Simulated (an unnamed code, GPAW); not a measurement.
## Al2O2 under MoGe2N4, AA: simulated STM images

Wanted: filled- and empty-state images of Al2O2 under MoGe2N4, AA, with its work function.

Calculated with GPAW 26.7.0 and the unnamed code; unnamed-code plane waves; layer without images along its normal, relaxation of atoms and in-plane cell, with D3(BJ) dispersion, in the first sound run; inputs show where later runs differ.

## 1. Set-up

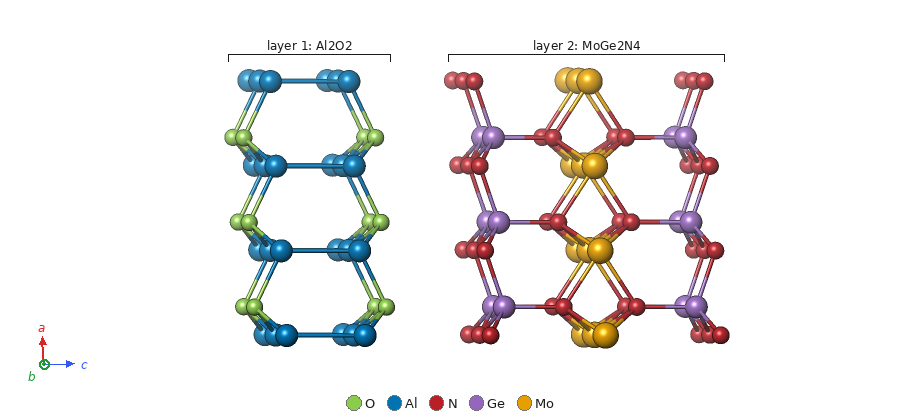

The starting structure, seen from the side, with the c axis across the page (oxygen green, aluminium blue, nitrogen red, germanium purple, molybdenum orange). 3×2×1 cells are drawn. Bonds to atoms that aren't drawn are left out. Some periodic images of atoms are drawn too.

The cell holds 11 atoms: 2 O, 2 Al, 4 N, 2 Ge and 1 Mo. Its edges and angles: a = 2.992 Å, b = 2.992 Å, c = 32.230 Å, α = 90.0°, β = 90.0°, γ = 120.0°. Regions: layer 1: Al2O2, 4 atoms (2 O and 2 Al); layer 2: MoGe2N4, 7 atoms (4 N, 2 Ge and 1 Mo). Vacuum lies along c.

Structure file:

```xyz
11
Lattice="2.9920 0.0000 0.0000 -1.4960 2.5911 0.0000 0.0000 0.0000 32.2302" Properties=species:S:1:pos:R:3
O     0.0000    1.7274    9.0000
Al    0.0000    0.0000    9.8256
Al    0.0000    0.0000   12.2456
O     0.0000    1.7274   13.0711
N     0.0000    0.0000   16.1211
Ge    0.0000    1.7274   16.7089
N     0.0000    1.7274   18.5489
Mo    0.0000    0.0000   19.6757
N     0.0000    1.7274   20.8025
Ge    0.0000    1.7274   22.6425
N     0.0000    0.0000   23.2302
```

## 2. Relaxation

The atoms are relaxed first, since the surface dipole, and with it the work function, follows the positions of the outer layers.

Input file input.yaml:

```yaml
crystal:
  lattice:
    - [2.992, 0.0, 0.0]
    - [-1.496, 2.5911480081, 0.0]
    - [0.0, 0.0, 32.2302393168]
  atoms:
    - { symbol: O, position: [0.3333333333, 0.6666666667, 0.2792408679] }
    - { symbol: Al, position: [0.0, 0.0, 0.3048556736] }
    - { symbol: Al, position: [0.0, 0.0, 0.3799404403] }
    - { symbol: O, position: [0.3333333333, 0.6666666667, 0.405555246] }
    - { symbol: "N", position: [0.0, 0.0, 0.5001868735] }
    - { symbol: Ge, position: [0.3333333333, 0.6666666667, 0.5184232918] }
    - { symbol: "N", position: [0.3333333333, 0.6666666667, 0.5755125359] }
    - { symbol: Mo, position: [0.0, 0.0, 0.6104730028] }
    - { symbol: "N", position: [0.3333333333, 0.6666666667, 0.6454334697] }
    - { symbol: Ge, position: [0.3333333333, 0.6666666667, 0.7025227138] }
    - { symbol: "N", position: [0.0, 0.0, 0.7207591321] }
  periodic: [true, true, false]
kpoints:
  mp_grid: { grid: [12, 12, 1] }
hamiltonian:
  xc: pbe
  dispersion: d3bj
scf:
  occupations: { method: fermi_dirac, width: 0.05 }
relax:
  f_tol: 0.01
  max_steps: 90
  cell: {}
```

Started as:

```
dft run input.yaml --threads 4 --pin off --max-ram 8192MiB --backend cpu --events-out ev --progress --plain --runs-dir out
```

Numbers of over 12 decimals in the logs are rounded to 6 here.

The log of the run:

```text
Warning: crystal.periodic: the lattice vector that does not repeat stood 0.000° off the slab's normal, 32.230 Å along it as the deck builds it. The run solves the slab on a vector along the normal, 52.260 Å long, with every atom where it was (on the deck's vector they left 18.00 Å outside them, and the widest stretch free of ions among them is 3.05 Å). A fractional position that the run reports is one of the run's ce [...]
crystal.periodic: the lattice vector that does not repeat stood 0.000° off the slab's normal, 32.230 Å along it as the deck builds it. The run solves the slab on a vector along the normal, 52.260 Å long, with every atom where it was (on the deck's vector they left 18.00 Å outside them, and the widest stretch free of ions among them is 3.05 Å). A fractional position that the run reports is one of the run's cell, which [...]
Engine: dft, aarch64-unknown-linux-gnu
Pseudopotentials: kind: paw
Pseudopotential: O, paw, valence charge 6, recommended cutoff 420 eV (normal), O.paw
Pseudopotential: Al, paw, valence charge 3, recommended cutoff 420 eV (normal), Al.paw
Pseudopotential: N, paw, valence charge 5, recommended cutoff 420 eV (normal), N.paw
Pseudopotential: Ge, paw, valence charge 14, recommended cutoff 420 eV (normal), Ge.paw
Pseudopotential: Mo, paw, valence charge 14, recommended cutoff 420 eV (normal), Mo.paw
Functional definition: PBE
  parameter kappa = 0.804
  parameter beta = 0.066725
  exchange = pbe_x(kappa = kappa, mu = beta*pi^2/3)
  correlation = pbe_c(beta = beta)
Crystal: 11 atoms, lattice volume = 405.161 Å³
Basis set: ecut = 420 eV, 7699 PW (Γ), exchange–correlation on 40×40×720 points (8 copies of the dense FFT grid, shifted against one another)
Bands: 51, of which v1, the nominal top of the filled ones, is band 40 counted from 1 (39 counted from 0)
Symmetry: 6 space group operations
Space group: P3m1 (ITA 156), of the structure as read, at distance tolerance 7.4e-5 Å
k-points: 19 of 144 (time reversal used)
Non-local potential: O, projectors of the file, l = 0: 2, l = 1: 2, l = 2: 1
Non-local potential: Al, projectors of the file, l = 0: 2, l = 1: 2, l = 2: 1
Non-local potential: N, projectors of the file, l = 0: 2, l = 1: 2, l = 2: 1
Non-local potential: Ge, projectors of the file, l = 0: 2, l = 1: 2, l = 2: 3, l = 3: 1
Non-local potential: Mo, projectors of the file, l = 0: 3, l = 1: 2, l = 2: 2, l = 3: 1
PAW form: soft (Blöchl's): semilocal exchange-correlation on the pseudo side does not see the compensation charge
PAW one-centre angular grid: O, 110 points (default); XC on 64 Gauss nodes
PAW one-centre angular grid: Al, 110 points (default); XC on 64 Gauss nodes
PAW one-centre angular grid: N, 110 points (default); XC on 64 Gauss nodes
PAW one-centre angular grid: Ge, 590 points (default); XC on 64 Gauss nodes
PAW one-centre angular grid: Mo, 590 points (default); XC on 64 Gauss nodes
Initial density: superposition of atomic densities (neutral atoms: chi_scale 0, normalization atom), corrected by the library's trained network
Initial wavefunctions: pseudopotential atomic-orbital guess
Functional: x = pbe(κ = 0.804, μ = 0.219515), c = pbe(β = 0.066725)
SCF iter   1: F=—  HF=-17298.872808 eV  |F-HF|=—  |Δ(HF+E_count)|=         —  Δρ=3.97e-3  dr2=8.59e-2  ethr=1.77e-3  ⟨swp⟩=13.7  Hψ=6677  notcnv=0  defer=24
preconditioner: auto → LDOS  [insulator: Δε(μ)=0.316 eV  Ē_g=16.803 eV  σ=0.050 eV  W_gap=0.92  n_scr=34 (ndim 8)  ℏωp=15.7 eV  f_vac=0.671  D(μ)=0.11/eV (n_scr^D=2)  ε∞_Penn≈1.9  β→1.0]
SCF iter   2: F=—  HF=-17298.940301 eV  |F-HF|=—  |Δ(HF+E_count)|=   6.75e-2  Δρ=6.56e-3  dr2=4.34e-1  ethr=1.07e-4  ⟨swp⟩=4.4  Hψ=2824  notcnv=0  defer=76
SCF iter   3: F=—  HF=-17298.873179 eV  |F-HF|=—  |Δ(HF+E_count)|=   6.71e-2  Δρ=1.81e-3  dr2=2.61e-2  ethr=1.07e-4  ⟨swp⟩=4.0  Hψ=2338  notcnv=0  defer=76
SCF iter   4: F=—  HF=-17298.870234 eV  |F-HF|=—  |Δ(HF+E_count)|=   2.94e-3  Δρ=1.08e-3  dr2=9.63e-3  ethr=3.26e-5  ⟨swp⟩=3.1  Hψ=1978  notcnv=0  defer=82
SCF iter   5: F=—  HF=-17298.868838 eV  |F-HF|=—  |Δ(HF+E_count)|=   1.40e-3  Δρ=3.49e-4  dr2=6.01e-4  ethr=1.20e-5  ⟨swp⟩=2.7  Hψ=1447  notcnv=0  defer=82
SCF iter   6: F=—  HF=-17298.868744 eV  |F-HF|=—  |Δ(HF+E_count)|=   9.41e-5  Δρ=7.87e-5  dr2=3.17e-5  ethr=7.51e-7  ⟨swp⟩=3.2  Hψ=1911  notcnv=0  defer=82
SCF iter   7: F=—  HF=-17298.868819 eV  |F-HF|=—  |Δ(HF+E_count)|=   7.52e-5  Δρ=3.14e-5  dr2=3.96e-6  ethr=3.97e-8  ⟨swp⟩=3.5  Hψ=2104  notcnv=0  defer=82
SCF iter   8: F=—  HF=-17298.868821 eV  |F-HF|=—  |Δ(HF+E_count)|=   1.99e-6  Δρ=1.25e-5  dr2=6.87e-7  ethr=4.95e-9  ⟨swp⟩=3.4  Hψ=1976  notcnv=0  defer=82
SCF iter   9: F=-17298.868822 eV  HF=-17298.868822 eV  |F-HF|=3.29e-7  |Δ(HF+E_count)|=   3.97e-7  Δρ=4.32e-6  dr2=4.18e-8  ethr=1.25e-10  ⟨swp⟩=5.6  Hψ=5529  notcnv=0
SCF 1 converged in 9 iterations: F = -17298.868822 eV  dr2 = 4.18e-8
  greatest PAW one-centre occupation: 0.999 electrons in one spin orbital (limit 2), on the Ge atom at site 5 (counted from 0), in its partial waves of l = 2
relax step   1: F+E_penalty+E_count = -17298.86882208 eV  Δ(F+E_penalty+E_count) = +0.000e0 eV  max|allowed force component| = 3.748e0 eV/Å  Δτ_max = 0.0000 Å  P = -0.872 N/m  Ω = 405.161 Å³  fix = [c, alpha, beta]  reactions: c -0.000 N/m  (9 SCF iters, dr2 threshold 1.00e-7 eV, accepted)
Crystal: 11 atoms, lattice volume = 405.104 Å³
Initial density: handed on by an earlier stage of this run
Initial wavefunctions: those handed on with the density
iter 1 solved again at ethr=6.26e-4 eV; its pass at ethr=3.10e-3 eV (dr2=5.01e-1 eV) is discarded
SCF iter   1: F=—  HF=-17299.761662 eV  |F-HF|=—  |Δ(HF+E_count)|=         —  Δρ=1.45e-2  dr2=5.10e-1  ethr=6.26e-4  ⟨swp⟩=3.9  Hψ=6037  notcnv=0
preconditioner: auto → Resta (q_TF=auto, 2.082 Å⁻¹)  ε∞=1.9  [insulator: Δε(μ)=0.941 eV  Ē_g=16.733 eV  σ=0.050 eV  W_gap=1.00  n_scr=34 (ndim 8)  ℏωp=15.7 eV  f_vac=0.669  D(μ)=0.00/eV (n_scr^D=0)  ε∞_Penn≈1.9  vacuum switching on, ρ_ref=2.0e-2 e/Å³]
SCF iter   2: F=—  HF=-17299.645183 eV  |F-HF|=—  |Δ(HF+E_count)|=   1.16e-1  Δρ=6.84e-3  dr2=9.91e-2  ethr=6.26e-4  ⟨swp⟩=3.6  Hψ=1883  notcnv=0  defer=2
SCF iter   3: F=—  HF=-17299.649235 eV  |F-HF|=—  |Δ(HF+E_count)|=   4.05e-3  Δρ=3.88e-3  dr2=9.65e-2  ethr=1.24e-4  ⟨swp⟩=3.8  Hψ=2319  notcnv=0  defer=70
SCF iter   4: F=—  HF=-17299.635596 eV  |F-HF|=—  |Δ(HF+E_count)|=   1.36e-2  Δρ=1.28e-3  dr2=7.10e-3  ethr=1.21e-4  ⟨swp⟩=2.7  Hψ=1506  notcnv=0  defer=72
SCF iter   5: F=—  HF=-17299.635879 eV  |F-HF|=—  |Δ(HF+E_count)|=   2.83e-4  Δρ=6.23e-4  dr2=1.60e-3  ethr=8.88e-6  ⟨swp⟩=3.0  Hψ=1981  notcnv=0  defer=72
[...]
SCF iter   5: F=—  HF=-17299.737021 eV  |F-HF|=—  |Δ(HF+E_count)|=   7.17e-4  Δρ=5.96e-4  dr2=1.82e-3  ethr=1.44e-5  ⟨swp⟩=2.9  Hψ=1606  notcnv=0  defer=63
SCF iter   6: F=—  HF=-17299.736910 eV  |F-HF|=—  |Δ(HF+E_count)|=   1.10e-4  Δρ=1.43e-4  dr2=7.47e-5  ethr=2.28e-6  ⟨swp⟩=3.2  Hψ=1685  notcnv=0  defer=63
SCF iter   7: F=—  HF=-17299.737113 eV  |F-HF|=—  |Δ(HF+E_count)|=   2.03e-4  Δρ=6.58e-5  dr2=1.06e-5  ethr=9.33e-8  ⟨swp⟩=3.4  Hψ=2025  notcnv=0  defer=63
SCF iter   8: F=—  HF=-17299.737118 eV  |F-HF|=—  |Δ(HF+E_count)|=   4.55e-6  Δρ=2.99e-5  dr2=3.91e-6  ethr=1.32e-8  ⟨swp⟩=3.2  Hψ=1979  notcnv=0  defer=63
SCF iter   9: F=-17299.737118 eV  HF=-17299.737118 eV  |F-HF|=2.46e-7  |Δ(HF+E_count)|=   2.04e-7  Δρ=1.42e-5  dr2=6.75e-7  ethr=1.38e-9  ⟨swp⟩=5.2  Hψ=5219  notcnv=0
SCF 3 converged in 9 iterations: F = -17299.737118 eV  dr2 = 6.75e-7
relax step   3: F+E_penalty+E_count = -17299.73711770 eV  Δ(F+E_penalty+E_count) = -1.011e-1 eV  max|allowed force component| = 2.609e-1 eV/Å  Δτ_max = 0.1910 Å  P = -2.851 N/m  Ω = 406.086 Å³  energy of the carried Pulay correction = -9.042e-4 eV  fix = [c, alpha, beta]  reactions: c -0.000 N/m  (9 SCF iters, dr2 threshold 1.10e-6 eV, accepted)
[...]
relax step   4: F+E_penalty+E_count = -17299.74646023 eV  Δ(F+E_penalty+E_count) = -9.343e-3 eV  max|allowed force component| = 7.168e-2 eV/Å  Δτ_max = 0.0474 Å  P = +0.026 N/m  Ω = 403.586 Å³  energy of the carried Pulay correction = +1.543e-3 eV  fix = [c, alpha, beta]  reactions: c +0.000 N/m  (9 SCF iters, dr2 threshold 1.10e-6 eV, accepted)
[...]
relax step   5: F+E_penalty+E_count = -17299.74705028 eV  Δ(F+E_penalty+E_count) = -5.900e-4 eV  max|allowed force component| = 3.106e-2 eV/Å  Δτ_max = 0.0362 Å  P = +0.108 N/m  Ω = 403.550 Å³  energy of the carried Pulay correction = +1.578e-3 eV  fix = [c, alpha, beta]  reactions: c +0.000 N/m  (8 SCF iters, dr2 threshold 3.21e-7 eV, accepted)
[...]
relax step   6: F+E_penalty+E_count = -17299.74708976 eV  Δ(F+E_penalty+E_count) = -3.948e-5 eV  max|allowed force component| = 4.886e-3 eV/Å  Δτ_max = 0.0105 Å  P = +0.017 N/m  Ω = 403.610 Å³  energy of the carried Pulay correction = +1.520e-3 eV  fix = [c, alpha, beta]  reactions: c +0.000 N/m  (8 SCF iters, dr2 threshold 6.03e-8 eV, accepted)
Initial wavefunctions: pseudopotential atomic-orbital guess (no wavefunctions were taken with the density)
iter 1 solved again at ethr=1.07e-7 eV; its pass at ethr=3.10e-3 eV (dr2=8.60e-5 eV) is discarded
SCF iter   1: F=—  HF=-17299.745456 eV  |F-HF|=—  |Δ(HF+E_count)|=         —  Δρ=1.42e-5  dr2=1.50e-7  ethr=1.07e-7  ⟨swp⟩=6.7  Hψ=11975  notcnv=0
preconditioner: auto → Resta (q_TF=auto, 2.083 Å⁻¹)  ε∞=1.9  [insulator: Δε(μ)=0.421 eV  Ē_g=16.821 eV  σ=0.050 eV  W_gap=0.97  n_scr=34 (ndim 8)  ℏωp=15.7 eV  f_vac=0.675  D(μ)=0.02/eV (n_scr^D=0)  ε∞_Penn≈1.9  vacuum switching on, ρ_ref=2.1e-2 e/Å³]
SCF iter   2: F=—  HF=-17299.745682 eV  |F-HF|=—  |Δ(HF+E_count)|=   2.26e-4  Δρ=7.29e-6  dr2=8.50e-8  ethr=1.88e-10  ⟨swp⟩=4.8  Hψ=3093  notcnv=0
SCF iter   3: F=—  HF=-17299.745682 eV  |F-HF|=—  |Δ(HF+E_count)|=   6.54e-8  Δρ=4.24e-6  dr2=1.09e-7  ethr=1.06e-10  ⟨swp⟩=3.4  Hψ=1926  notcnv=0
SCF iter   4: F=—  HF=-17299.745682 eV  |F-HF|=—  |Δ(HF+E_count)|=   6.14e-9  Δρ=1.44e-6  dr2=2.11e-8  ethr=1.06e-10  ⟨swp⟩=2.3  Hψ=1203  notcnv=0
SCF iter   5: F=—  HF=-17299.745682 eV  |F-HF|=—  |Δ(HF+E_count)|=   1.22e-9  Δρ=6.61e-7  dr2=2.90e-9  ethr=2.63e-11  ⟨swp⟩=3.0  Hψ=1528  notcnv=0
SCF iter   6: F=—  HF=-17299.745682 eV  |F-HF|=—  |Δ(HF+E_count)|=  2.76e-10  Δρ=2.65e-7  dr2=1.50e-10  ethr=3.63e-12  ⟨swp⟩=3.4  Hψ=1496  notcnv=0
SCF iter   7: F=—  HF=-17299.745682 eV  |F-HF|=—  |Δ(HF+E_count)|=  4.73e-11  Δρ=1.12e-7  dr2=6.27e-11  ethr=1.00e-12  ⟨swp⟩=2.7  Hψ=1868  notcnv=0
SCF iter   8: F=-17299.745682 eV  HF=-17299.745682 eV  |F-HF|=2.33e-10  |Δ(HF+E_count)|=  1.42e-10  Δρ=4.30e-8  dr2=4.89e-12  ethr=1.00e-12  ⟨swp⟩=9.5  Hψ=6821  notcnv=0
SCF 7 converged in 8 iterations: F = -17299.745682 eV  dr2 = 4.89e-12
relax step   7: F+E_penalty+E_count = -17299.74568158 eV  Δ(F+E_penalty+E_count) = +1.408e-3 eV  max|allowed force component| = 4.844e-3 eV/Å  Δτ_max = 0.0000 Å  P = -0.031 N/m  Ω = 403.610 Å³  fix = [c, alpha, beta]  reactions: c -0.000 N/m  stress off target by 3.09e-2 N/m on what of the cell is left free  SCF on the basis re-selected at this cell (its energy is not comparable with the rows above)  (8 SCF iters)
basis re-selected at this cell: Δ(F+E_penalty+E_count) = +1.408e-3 eV, ΔP = -0.048 N/m vs the last step (what re-selecting the basis moved, of the pressure what is left beyond the Pulay correction that the steps carried, after the strain that the cell walked since its last selection, with what the two solves' SCF thresholds leave and, on support functions, any second-order correction that the steps lacked; it is no m [...]
SCF converged after 8 iterations
Free energy (F): -17299.745682 eV
Harris-Foulkes:  -17299.745682 eV  (|F-HF|=2.33e-10)
Internal energy: -17299.745462 eV  (E = F + TS)
E sigma→0 (E₀):  -17299.745572 eV
Entropy (-TS):   -0.000219 eV (-0.020 meV/atom)
Fermi energy:    -4.662402 eV
--- Per-component energies (eV) ---
  E_band       = -1684.100897
  E_kinetic    = 1591.817755
  E_local      = -623875.452993  (includes V_loc(G=0)·N_el)
  E_nonlocal   = 1286.818859
  E_hartree    = 310581.828108
  E_xc         = -803.673418
  E_vxc        = -912.631812  (∫ρ·V_xc dr)
  E_paw        = -9009.308850  (= ΣΔE_a)
  E_vpaw       = -938.314630  (= ΣTr[D̂ρ^β])
  E_aug_tail   = 0.005992  (compensation charges beyond the density's cutoff)
  E_ewald      = 302930.753331
  E_disp       = -2.534246  (pairwise vdW)
  E_smearing   = -0.000219  (= −TS)
  E_closure    = 0.000000  (closes the sum)
  Σ components = -17299.745682   (vs F -17299.745682, Δ=0.00e0)
--- Forces (eV/Å), atoms counted from 1 ---
  atom   1  O      0.00000000     0.00000000    -0.00068537
  atom   2  Al     0.00000000    -0.00000000     0.00076911
  atom   3  Al     0.00000000    -0.00000000    -0.00189797
  atom   4  O      0.00000000     0.00000000     0.00215029
  atom   5  N      0.00000000    -0.00000000    -0.00160203
  atom   6  Ge     0.00000000     0.00000000    -0.00086851
  atom   7  N      0.00000000    -0.00000000     0.00197398
  atom   8  Mo    -0.00000000    -0.00000000     0.00089991
  atom   9  N      0.00000000    -0.00000000    -0.00484352
  atom  10  Ge    -0.00000000     0.00000000     0.00041623
  atom  11  N      0.00000000    -0.00000000     0.00368975
  max |Σ_I F_I| component: 1.86e-6 eV/Å
--- 2D stress c σ (N/m, compression-positive) ---
       -0.030912       0.000000       0.000000
        0.000000      -0.030912       0.000000
        0.000000       0.000000      -0.000000
  P = ½ c Tr σ = -0.0309 N/m
--- Relaxed structure (6 steps of the walk, 6 accepted, 1 SCFs on fresh bases) ---
  F+E_penalty+E_count = -17299.74568158 eV   max|allowed force component| = 4.844e-3 eV/Å   (the final SCF, on the basis selected at the relaxed cell)
  cell:  # Å, volume = 403.6103 Å³
    - [2.986270, -4.2407484190032987e-19, 0]
    - [-1.493135, 2.586186, 0]
    - [0, 0, 52.260479]
  atoms:
    - { symbol: O, position: [0.333333, 0.666667, 0.177694] }
    - { symbol: Al, position: [-7.006539508590609e-17, 5.50523813732865e-18, 0.190161] }
    - { symbol: Al, position: [-7.467684438232348e-17, 5.505238137328651e-18, 0.240035] }
    - { symbol: O, position: [0.333333, 0.666667, 0.252291] }
    - { symbol: N, position: [-6.017546249040993e-17, 5.505238137328648e-18, 0.302976] }
    - { symbol: Ge, position: [0.333333, 0.666667, 0.315132] }
    - { symbol: N, position: [0.333333, 0.666667, 0.350969] }
    - { symbol: Mo, position: [-6.437876326791276e-17, 5.505238137328645e-18, 0.374244] }
    - { symbol: N, position: [0.333333, 0.666667, 0.397523] }
    - { symbol: Ge, position: [0.333333, 0.666667, 0.433386] }
    - { symbol: N, position: [-6.882147005432427e-17, 5.5052381373286424e-18, 0.445696] }
```

It took 2.2 min on 4 threads of Arm Neoverse N1, shared host; peak memory 0.94 GiB.

This run has no spin polarisation, although Mo can carry a moment.

Step by step:

```tsv
step	energy less that of the first step (eV)	largest force component (eV/Å)	volume (Å³)
1	0.0000	3.7484	405.16
2	-0.7672	1.1863	405.10
3	-0.8683	0.2609	406.09
4	-0.8776	0.0717	403.59
5	-0.8782	0.0311	403.55
6	-0.8783	0.0049	403.61
7*	-0.8769	0.0048	403.61
```

Relaxation steps marked * repeat the geometry before them on a plane-wave basis chosen anew for their cell, so energy and pressure can jump there.

Forces are held to the 6 operations that the run works with; a distortion that breaks them can't arise in this run.

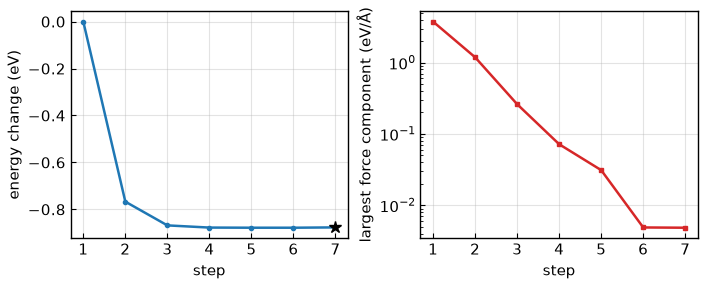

Energy and largest force along the relaxation. Stars mark steps on a basis chosen anew.

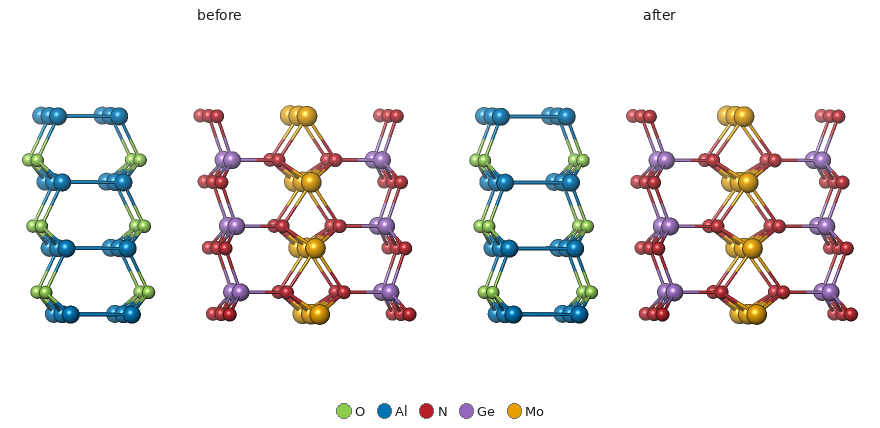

Before and after, at one scale. Bonds to atoms that aren't drawn are left out.

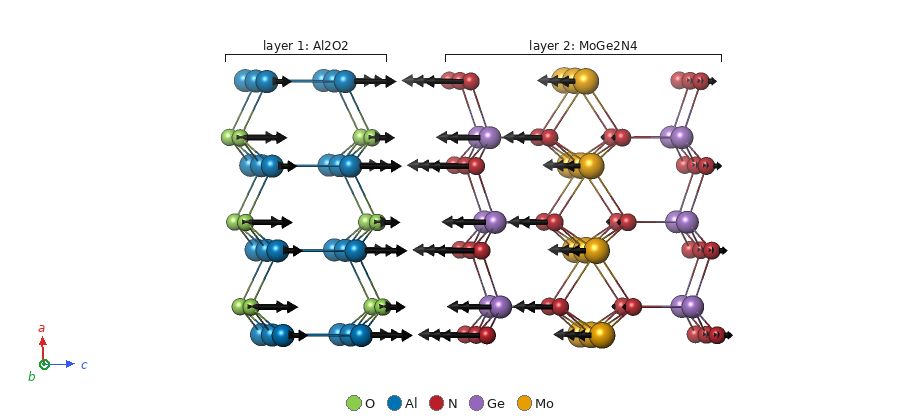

Displacements in the relaxation, exaggerated, measured against the changing cell; the longest in the cell stands for 0.30 Å. Bonds to atoms that aren't drawn are left out. 3×2×1 cells are drawn. Some periodic images of atoms are drawn too.

```tsv
cell as run	before	after	change
a (Å)	2.992	2.986	-0.2 %
b (Å)	2.992	2.986	-0.2 %
```

The atoms that moved most (Å, along periodic axes as changes of fractional coordinates times the final cell, across vacuum about the mean position):

```tsv
atom	dx	dy	dz	length
Al3	0.000	0.000	0.299	0.299
N5	0.000	0.000	-0.287	0.287
O1	0.000	0.000	0.286	0.286
Ge6	0.000	0.000	-0.240	0.240
N7	0.000	0.000	-0.207	0.207
Mo8	0.000	0.000	-0.118	0.118
O4	0.000	0.000	0.114	0.114
Al2	0.000	0.000	0.112	0.112
```

This step gave:

```yaml
free_energy: -17299.7457 eV
gap_by_band_count: 0.4215 eV
symmetry_operations: 6
```

The relaxation lowered the energy of the cell by 0.877 eV.

[end of part 1 of 3]

[Logs are printed without paths, hosts, clocks, repeated set-up lines and the standing remarks that a program may print on its own settings, such as how far it seeks lower states.]

[Hosts, paths, dates, database ids (printed as entryN), source tags and the programs' standing remarks are cut or masked in the printed files.]
